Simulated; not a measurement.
# Nudged elastic band of Ti4ClO8 (part 1 of 3)

System: Ti4ClO8 (slab, 26 atoms in the cell).
Method: DFT PBEsol, scalar-relativistic, plane waves, PAW, PAW set soft_1, no spin polarisation.

The structure derives from an entry of the Crystallography Open Database. The run did not end well. The input holds or restrains some coordinates. It belongs to a series of runs on one base structure; here: band between the two ends.

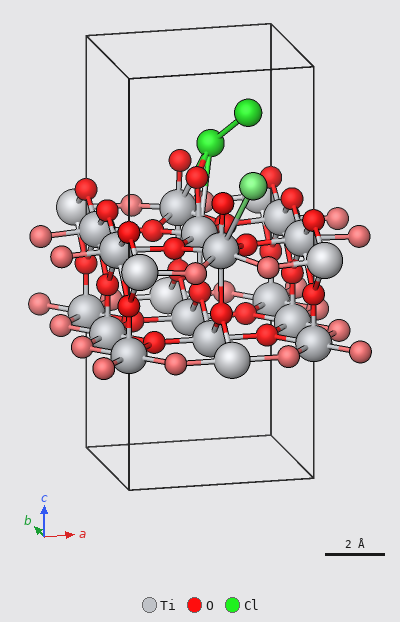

Figure 1. The input geometry (ball-and-stick view of the cell of the calculation, with the vacuum cut short, seen slightly off an axis; neighbours outside the cell are drawn fainter). An atom can appear more than once, as a periodic image.

Input
```yaml
crystal:
  lattice:
    - [6.520514, 0.0, 0.0]
    - [0.0, 5.9464, 0.0]
    - [0.0, 0.0, 16.25097]
  atoms:
    - { symbol: Ti, position: [0.0, 0.0, 0.0615348] }
    - { symbol: Ti, position: [0.5, 0.25, 0.0615348] }
    - { symbol: O, position: [-0.00076914, 0.00158793, 0.16888259] }
    - { symbol: O, position: [0.1947, 0.25, 0.0615348] }
    - { symbol: O, position: [0.5, 0.0, 0.1396559] }
    - { symbol: O, position: [0.8053, 0.25, 0.0615348] }
    - { symbol: Ti, position: [0.49653234, 0.00037254, 0.27683254] }
    - { symbol: Ti, position: [-0.00462419, 0.25096786, 0.2673945] }
    - { symbol: O, position: [0.50086162, -0.03055401, 0.3823764] }
    - { symbol: O, position: [0.69418023, 0.25411091, 0.26060761] }
    - { symbol: O, position: [0.99890419, -0.00105993, 0.329533] }
    - { symbol: O, position: [0.30455242, 0.25579378, 0.26290306] }
    - { symbol: Ti, position: [0.0, 0.5, 0.0615348] }
    - { symbol: Ti, position: [0.5, 0.75, 0.0615348] }
    - { symbol: O, position: [-0.00046075, 0.49824303, 0.16881846] }
    - { symbol: O, position: [0.1947, 0.75, 0.0615348] }
    - { symbol: O, position: [0.5, 0.5, 0.1396559] }
    - { symbol: O, position: [0.8053, 0.75, 0.0615348] }
    - { symbol: Ti, position: [0.49800192, 0.50211795, 0.2660007] }
    - { symbol: Ti, position: [0.00028933, 0.74996178, 0.26585481] }
    - { symbol: O, position: [0.48893708, 0.52368428, 0.38718405] }
    - { symbol: O, position: [0.69446879, 0.74394835, 0.25876967] }
    - { symbol: O, position: [0.99840964, 0.50155008, 0.32988001] }
    - { symbol: O, position: [0.30161176, 0.74595369, 0.2558078] }
    - { symbol: Cl, position: [0.60404344, 0.70278855, 0.44226212] }
    - { symbol: Cl, position: [0.75255861, 0.46578593, 0.52682838] }
basis:
  ecutwfc: 420.0
kpoints:
  mp_grid: { grid: [2, 2, 1] }
hamiltonian:
  xc: pbesol
  pseudopotentials: { kind: paw, paw: { folder: soft_1 } }
scf:
  occupations: { method: gaussian, width: 0.02 }
  lower_state_search: "off"
neb:
  images: 4
  f_tol: 0.05
  max_iterations: 15
  order_check: false
  climbing: immediate
  constraints: [{ sites: [0, 1, 3, 4, 5, 12, 13, 15, 16, 17] }]
  final_atoms:
    - { symbol: Ti, position: [0.0, 0.0, 0.06153479] }
    - { symbol: Ti, position: [0.50000004, 0.25, 0.06153479] }
    - { symbol: O, position: [-0.00026222, 2.38e-06, 0.16971341] }
    - { symbol: O, position: [0.19470001, 0.25, 0.06153479] }
    - { symbol: O, position: [0.50000004, 0.0, 0.13965592] }
    - { symbol: O, position: [0.80530006, 0.25, 0.06153479] }
    - { symbol: Ti, position: [0.50785792, 4.38e-06, 0.28204865] }
    - { symbol: Ti, position: [0.00681537, 0.26203515, 0.26184312] }
    - { symbol: O, position: [0.51879742, 4.63e-06, 0.38204109] }
    - { symbol: O, position: [0.70312695, 0.25901581, 0.25780405] }
    - { symbol: O, position: [0.98397108, 2.76e-06, 0.33702016] }
    - { symbol: O, position: [0.29626502, 0.25191524, 0.26115287] }
    - { symbol: Ti, position: [0.0, 0.5, 0.06153479] }
    - { symbol: Ti, position: [0.50000004, 0.75, 0.06153479] }
    - { symbol: O, position: [0.0030966, 0.49999712, 0.17072342] }
    - { symbol: O, position: [0.19470001, 0.75, 0.06153479] }
    - { symbol: O, position: [0.50000004, 0.5, 0.13965592] }
    - { symbol: O, position: [0.80530006, 0.75, 0.06153479] }
    - { symbol: Ti, position: [0.50740866, 0.50000486, 0.27219164] }
    - { symbol: Ti, position: [0.00680024, 0.73796214, 0.26183795] }
    - { symbol: O, position: [0.50516885, 0.5000322, 0.38353328] }
    - { symbol: O, position: [0.70315025, 0.74101313, 0.25779593] }
    - { symbol: O, position: [1.00191678, 0.50000393, 0.32906763] }
    - { symbol: O, position: [0.29628065, 0.74807, 0.2611568] }
    - { symbol: Cl, position: [1.06713867, 0.99997271, 0.43360486] }
    - { symbol: Cl, position: [0.65454259, 0.49962411, 0.46306146] }
```

Command:
```bash
dft run input.yaml --threads 2 --pin off --max-ram 5120MiB --backend cpu --events-out ev --progress --plain --runs-dir out
```

Output
```
Warning: neb: disabling space-group detection — the band's intermediate images generally break the endpoint symmetry, so no spatial operation reduces the k-mesh or symmetrises the density, except that a semilocal band can use its path's symmetry ahead of convergence; time reversal is kept, so that k and −k are solved as one point where they differ and the mesh holds both, and exact exchange and, on two spinor components, a DFT+U term hold to it where the run has them: on two components no moment then forms, and a state that bears one, which a typed moment (crystal.atoms[].spin; refused beside efield: under a hybrid functional) reaches, can lie lower, under hf by electronvolts; crystal.symmetry.detect: false (a key that needs symmetry detection or time reversal refuses this as the deck is read) with time_reversal: false beside it drops time reversal too
Warning: [file] the record states the generating functional pbe (its physics header spells it `PBE`), which answers neither for hamiltonian.xc's functional nor for the pbesol family's — results may be inconsistent (PPs are generated against a specific XC)
Warning: [file] the record states the generating functional pbe (its physics header spells it `PBE`), which answers neither for hamiltonian.xc's functional nor for the pbesol family's — results may be inconsistent (PPs are generated against a specific XC)
Warning: [file] the record states the generating functional pbe (its physics header spells it `PBE`), which answers neither for hamiltonian.xc's functional nor for the pbesol family's — results may be inconsistent (PPs are generated against a specific XC)
Engine: dft, aarch64-unknown-linux-gnu
Pseudopotentials: kind: paw
Pseudopotential: Ti, paw, valence charge 12, recommended cutoff 420 eV (normal), [file]
Pseudopotential: O, paw, valence charge 6, recommended cutoff 420 eV (normal), [file]
Pseudopotential: Cl, paw, valence charge 7, recommended cutoff 420 eV (normal), [file]
Functional definition: PBEsol
  exchange = pbesol_x
  correlation = pbesol_c
parallel-image band execution: 2 concurrent image workers
NEB image 0
Crystal: 26 atoms, lattice volume = 630.108 Å³
Basis set: ecut = 420 eV, 12269 PW (Γ), exchange–correlation on 90×80×240 points (8 copies of the dense FFT grid, shifted against one another)
Bands: 129, of which v1, the nominal top of the filled ones, is band 103 counted from 1 (102 counted from 0)
Symmetry: 1 space group operations
k-points: 4
Non-local potential: Ti, projectors of the file, l = 0: 3, l = 1: 2, l = 2: 3, l = 3: 1
Non-local potential: O, projectors of the file, l = 0: 2, l = 1: 2, l = 2: 1
Non-local potential: Cl, projectors of the file, l = 0: 2, l = 1: 2, l = 2: 1
PAW form: soft (Blöchl's): semilocal exchange-correlation on the pseudo side does not see the compensation charge
PAW frozen core: Ti, regenerated for the run's functional, and the local potential with it (the file was generated under x = pbe(κ = 0.804, μ = 0.2195149727645171), c = pbe(β = 0.06672455060314922))
PAW frozen core: O, regenerated for the run's functional, and the local potential with it (the file was generated under x = pbe(κ = 0.804, μ = 0.2195149727645171), c = pbe(β = 0.06672455060314922))
PAW frozen core: Cl, regenerated for the run's functional, and the local potential with it (the file was generated under x = pbe(κ = 0.804, μ = 0.2195149727645171), c = pbe(β = 0.06672455060314922))
PAW one-centre angular grid: Ti, 590 points (default); XC on 64 Gauss nodes
PAW one-centre angular grid: O, 110 points (default); XC on 64 Gauss nodes
PAW one-centre angular grid: Cl, 110 points (default); XC on 64 Gauss nodes
Initial density: superposition of atomic densities (neutral atoms: chi_scale 0, normalization atom)
Initial wavefunctions: pseudopotential atomic-orbital guess
Functional: x = pbesol(κ = 0.804, μ = 0.12345679012345678), c = pbesol(β = 0.046)
SCF iter   1: F=—  HF=-30944.562589 eV  |F-HF|=—  |Δ(HF+E_count)|=         —  Δρ=1.45e-1  dr2=1.68e2  ethr=3.10e-3  ⟨swp⟩=7.5  Hψ=1873  notcnv=0  defer=4
preconditioner: auto → LDOS  [insulator: Δε(μ)=0.020 eV  Ē_g=12.207 eV  σ=0.020 eV  W_gap=0.52  n_scr=126 (ndim 8)  ℏωp=17.6 eV  f_vac=0.452  D(μ)=24.13/eV (n_scr^D=200)  ε∞_Penn≈3.1  β→1.0]
SCF iter   2: F=—  HF=-31021.907816 eV  |F-HF|=—  |Δ(HF+E_count)|=    7.73e1  Δρ=3.94e-1  dr2=1.39e3  ethr=3.10e-3  ⟨swp⟩=9.2  Hψ=2119  notcnv=0  defer=74  recentre
SCF iter   3: F=—  HF=-30918.542799 eV  |F-HF|=—  |Δ(HF+E_count)|=    1.03e2  Δρ=7.65e-2  dr2=5.59e1  ethr=3.10e-3  ⟨swp⟩=4.0  Hψ=1378  notcnv=0  defer=72
SCF iter   4: F=—  HF=-30908.652377 eV  |F-HF|=—  |Δ(HF+E_count)|=    9.89e0  Δρ=3.09e-2  dr2=1.11e1  ethr=3.10e-3  ⟨swp⟩=3.0  Hψ=1007  notcnv=0  defer=83
SCF iter   5: F=—  HF=-30907.821027 eV  |F-HF|=—  |Δ(HF+E_count)|=   8.31e-1  Δρ=1.79e-2  dr2=5.47e0  ethr=3.10e-3  ⟨swp⟩=2.8  Hψ=855  notcnv=0  defer=77
SCF iter   6: F=—  HF=-30907.458188 eV  |F-HF|=—  |Δ(HF+E_count)|=   3.63e-1  Δρ=1.34e-2  dr2=3.22e0  ethr=2.66e-3  ⟨swp⟩=2.0  Hψ=617  notcnv=0  defer=77
SCF iter   7: F=—  HF=-30907.290935 eV  |F-HF|=—  |Δ(HF+E_count)|=   1.67e-1  Δρ=8.57e-3  dr2=1.51e0  ethr=1.56e-3  ⟨swp⟩=2.8  Hψ=616  notcnv=0  defer=77
SCF iter   8: F=—  HF=-30907.201124 eV  |F-HF|=—  |Δ(HF+E_count)|=   8.98e-2  Δρ=6.25e-3  dr2=7.70e-1  ethr=7.34e-4  ⟨swp⟩=3.2  Hψ=637  notcnv=0  defer=77
SCF iter   9: F=—  HF=-30907.106762 eV  |F-HF|=—  |Δ(HF+E_count)|=   9.44e-2  Δρ=4.77e-3  dr2=3.51e-1  ethr=3.74e-4  ⟨swp⟩=4.2  Hψ=618  notcnv=0  defer=77
SCF iter  10: F=—  HF=-30907.055879 eV  |F-HF|=—  |Δ(HF+E_count)|=   5.09e-2  Δρ=4.47e-3  dr2=1.60e-1  ethr=1.70e-4  ⟨swp⟩=4.0  Hψ=649  notcnv=0  defer=75
SCF iter  11: F=—  HF=-30907.053933 eV  |F-HF|=—  |Δ(HF+E_count)|=   1.95e-3  Δρ=3.92e-3  dr2=7.30e-2  ethr=7.78e-5  ⟨swp⟩=3.5  Hψ=700  notcnv=0  defer=76
SCF iter  12: F=—  HF=-30907.099541 eV  |F-HF|=—  |Δ(HF+E_count)|=   4.56e-2  Δρ=3.19e-3  dr2=4.46e-2  ethr=3.54e-5  ⟨swp⟩=3.2  Hψ=711  notcnv=0  defer=76
SCF iter  13: F=—  HF=-30907.129431 eV  |F-HF|=—  |Δ(HF+E_count)|=   2.99e-2  Δρ=2.47e-3  dr2=3.82e-2  ethr=2.17e-5  ⟨swp⟩=3.0  Hψ=753  notcnv=0  defer=76
SCF iter  14: F=—  HF=-30907.126612 eV  |F-HF|=—  |Δ(HF+E_count)|=   2.82e-3  Δρ=2.16e-3  dr2=2.40e-2  ethr=1.85e-5  ⟨swp⟩=2.8  Hψ=750  notcnv=0  defer=76
SCF iter  15: F=—  HF=-30907.129562 eV  |F-HF|=—  |Δ(HF+E_count)|=   2.95e-3  Δρ=1.54e-3  dr2=1.19e-2  ethr=1.17e-5  ⟨swp⟩=2.5  Hψ=646  notcnv=0  defer=80
SCF iter  16: F=—  HF=-30907.133951 eV  |F-HF|=—  |Δ(HF+E_count)|=   4.39e-3  Δρ=1.49e-3  dr2=1.35e-2  ethr=5.78e-6  ⟨swp⟩=2.5  Hψ=679  notcnv=0  defer=80
SCF iter  17: F=—  HF=-30907.135262 eV  |F-HF|=—  |Δ(HF+E_count)|=   1.31e-3  Δρ=1.34e-3  dr2=9.76e-3  ethr=5.78e-6  ⟨swp⟩=2.0  Hψ=682  notcnv=0  defer=80
SCF iter  18: F=—  HF=-30907.137870 eV  |F-HF|=—  |Δ(HF+E_count)|=   2.61e-3  Δρ=1.07e-3  dr2=5.28e-3  ethr=4.74e-6  ⟨swp⟩=2.5  Hψ=615  notcnv=0  defer=80
SCF iter  19: F=—  HF=-30907.140152 eV  |F-HF|=—  |Δ(HF+E_count)|=   2.28e-3  Δρ=1.07e-3  dr2=5.83e-3  ethr=2.56e-6  ⟨swp⟩=2.0  Hψ=621  notcnv=0  defer=80
SCF iter  20: F=—  HF=-30907.140330 eV  |F-HF|=—  |Δ(HF+E_count)|=   1.78e-4  Δρ=8.37e-4  dr2=3.59e-3  ethr=2.56e-6  ⟨swp⟩=2.0  Hψ=586  notcnv=0  defer=80
SCF iter  21: F=—  HF=-30907.141067 eV  |F-HF|=—  |Δ(HF+E_count)|=   7.37e-4  Δρ=6.70e-4  dr2=2.01e-3  ethr=1.74e-6  ⟨swp⟩=2.0  Hψ=486  notcnv=0  defer=80
SCF iter  22: F=—  HF=-30907.141358 eV  |F-HF|=—  |Δ(HF+E_count)|=   2.91e-4  Δρ=5.50e-4  dr2=1.08e-3  ethr=9.77e-7  ⟨swp⟩=2.0  Hψ=562  notcnv=0  defer=80
SCF iter  23: F=—  HF=-30907.142219 eV  |F-HF|=—  |Δ(HF+E_count)|=   8.61e-4  Δρ=2.86e-4  dr2=4.75e-4  ethr=5.23e-7  ⟨swp⟩=2.0  Hψ=761  notcnv=0  defer=80
SCF iter  24: F=—  HF=-30907.142420 eV  |F-HF|=—  |Δ(HF+E_count)|=   2.01e-4  Δρ=2.31e-4  dr2=3.58e-4  ethr=2.31e-7  ⟨swp⟩=2.0  Hψ=634  notcnv=0  defer=80
SCF iter  25: F=—  HF=-30907.142543 eV  |F-HF|=—  |Δ(HF+E_count)|=   1.23e-4  Δρ=1.47e-4  dr2=1.60e-4  ethr=1.74e-7  ⟨swp⟩=2.0  Hψ=614  notcnv=0  defer=80
SCF iter  26: F=—  HF=-30907.142600 eV  |F-HF|=—  |Δ(HF+E_count)|=   5.70e-5  Δρ=1.19e-4  dr2=1.03e-4  ethr=7.74e-8  ⟨swp⟩=2.0  Hψ=564  notcnv=0  defer=80
[...]
  greatest PAW one-centre occupation: 0.999 electrons in one spin orbital (limit 2), on the Ti atom at site 13 (counted from 0), in its partial waves of l = 0
NSCF: frozen V_eff on 4 k-points
NEB image 5
preconditioner: auto → LDOS  [insulator: Δε(μ)=0.024 eV  Ē_g=12.194 eV  σ=0.020 eV  W_gap=0.60  n_scr=126 (ndim 8)  ℏωp=17.6 eV  f_vac=0.448  D(μ)=23.85/eV (n_scr^D=196)  ε∞_Penn≈3.1  β→1.0]
  greatest PAW one-centre occupation: 0.998 electrons in one spin orbital (limit 2), on the Ti atom at site 1 (counted from 0), in its partial waves of l = 0
NSCF: frozen V_eff on 4 k-points
NEB end point (image 0): max|allowed force component| = 2.830e-2 eV/Å (the criterion of neb.relax_end_points is 1.000e-2)
NEB end point (image 5): max|allowed force component| = 2.216e-2 eV/Å (the criterion of neb.relax_end_points is 1.000e-2)
NEB image 1
preconditioner: auto → Resta (q_TF=auto, 2.264 Å⁻¹)  ε∞=3.1  [insulator: Δε(μ)=0.643 eV  Ē_g=12.065 eV  σ=0.020 eV  W_gap=1.00  n_scr=126 (ndim 8)  ℏωp=17.6 eV  f_vac=0.452  D(μ)=0.00/eV (n_scr^D=0)  ε∞_Penn≈3.1  vacuum switching on, ρ_ref=1.1e-2 e/Å³]
preconditioner: auto → LDOS  [metal: Δε(μ)=0.007 eV  Ē_g=8.473 eV  σ=0.020 eV  W_gap=0.19  n_scr=126 (ndim 8)  ℏωp=17.6 eV  f_vac=0.464  D(μ)=29.69/eV (n_scr^D=260)  β→1.0]
NEB image 2
preconditioner: auto → Resta (q_TF=auto, 2.264 Å⁻¹)  ε∞=3.2  [insulator: Δε(μ)=1.241 eV  Ē_g=11.976 eV  σ=0.020 eV  W_gap=1.00  n_scr=126 (ndim 8)  ℏωp=17.6 eV  f_vac=0.449  D(μ)=0.00/eV (n_scr^D=0)  ε∞_Penn≈3.2  vacuum switching on, ρ_ref=1.0e-2 e/Å³]
preconditioner: auto → LDOS  [insulator: Δε(μ)=0.072 eV  Ē_g=8.460 eV  σ=0.020 eV  W_gap=0.99  n_scr=126 (ndim 8)  ℏωp=17.6 eV  f_vac=0.462  D(μ)=1.10/eV (n_scr^D=2)  ε∞_Penn≈5.3  β→1.0]
NEB image 3
preconditioner: auto → Resta (q_TF=auto, 2.264 Å⁻¹)  ε∞=3.2  [insulator: Δε(μ)=0.560 eV  Ē_g=11.954 eV  σ=0.020 eV  W_gap=1.00  n_scr=126 (ndim 8)  ℏωp=17.6 eV  f_vac=0.447  D(μ)=0.00/eV (n_scr^D=0)  ε∞_Penn≈3.2  vacuum switching on, ρ_ref=1.0e-2 e/Å³]
preconditioner: auto → LDOS  [metal: Δε(μ)=0.008 eV  Ē_g=8.525 eV  σ=0.020 eV  W_gap=0.22  n_scr=126 (ndim 8)  ℏωp=17.6 eV  f_vac=0.458  D(μ)=28.18/eV (n_scr^D=230)  β→1.0]
NEB image 4
preconditioner: auto → LDOS  [insulator: Δε(μ)=0.042 eV  Ē_g=12.083 eV  σ=0.020 eV  W_gap=0.86  n_scr=126 (ndim 8)  ℏωp=17.6 eV  f_vac=0.446  D(μ)=15.80/eV (n_scr^D=94)  ε∞_Penn≈3.1  β→1.0]
  greatest PAW one-centre occupation: 0.998 electrons in one spin orbital (limit 2), on the Ti atom at site 13 (counted from 0), in its partial waves of l = 0
NEB iter   1: max|band force component| = 3.612e0 eV/Å  barrier→ = 3.4221 eV  barrier← = 2.3215 eV  CI = image 2  Δτ_max = 0.2000 Å  (203 SCF iters)
```

Run time: the PBEsol path search behind this (26 atoms in its input) lasted 20 min of wall time on 2 threads of Arm Neoverse V2, with a peak memory of 2 GiB. The host was shared, and the program was a development build.
